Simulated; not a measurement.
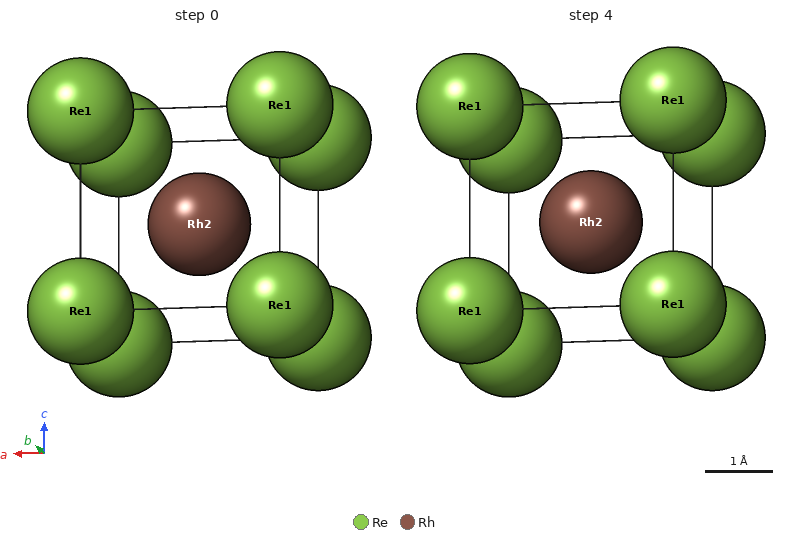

The structure of crystalline ReRh (built on the caesium chloride_221 type) (coarse preliminary run) before (left) and after (right) a relaxation, at one scale.

Style: spheres-only. Shown: the cell of the calculation, from a free direction.

Case: caesium chloride type (Pm-3m, No. 221).

All numbers below come from an electronic-structure code, DFT PBE, scalar-relativistic, plane waves, PAW. Set-up: plane-wave cutoff 420 eV; k-point mesh 6 × 6 × 6; occupations gaussian; smearing width 0.1 eV; no spin polarisation; cell and atoms relaxed; force threshold 0.04 eV/Å; at most 70 steps.

> Summarise the run.

The atoms keep their places relative to the cell (all moves are under 0.005 Å). The drawn cell changes as follows: a = b = c 3.034 → 3.093 Å (+2.0 %); the volume changes by +6.0 %. Some distances before and after: Re1–Rh2 2.627 → 2.679 Å. The space group stays Pm-3m (No. 221). Over 2 accepted moves (4 points after the start) the energy falls by 96.8 meV per cell of the calculation. All forces vanish by symmetry, so only the cell relaxes. The pressure goes from 19.63 to −0.05 GPa. The line search rejected the trial step at point 1 of the run. At 1 point the geometry stayed and the basis and grid were re-selected for the new cell (energy shift of 1.4 meV per cell of the calculation at most each time).

Cost: the PBE cell relaxation behind this (2 atoms in its input) took 5 s (wall time) on one thread of Arm Neoverse V1, with a peak memory of 0.29 GiB. The command was `dft run input.yaml --threads 1 --pin off --max-ram 2560MiB --backend cpu --events-out ev --progress --plain --runs-dir out`. The host was shared with other jobs. The program was a development build.
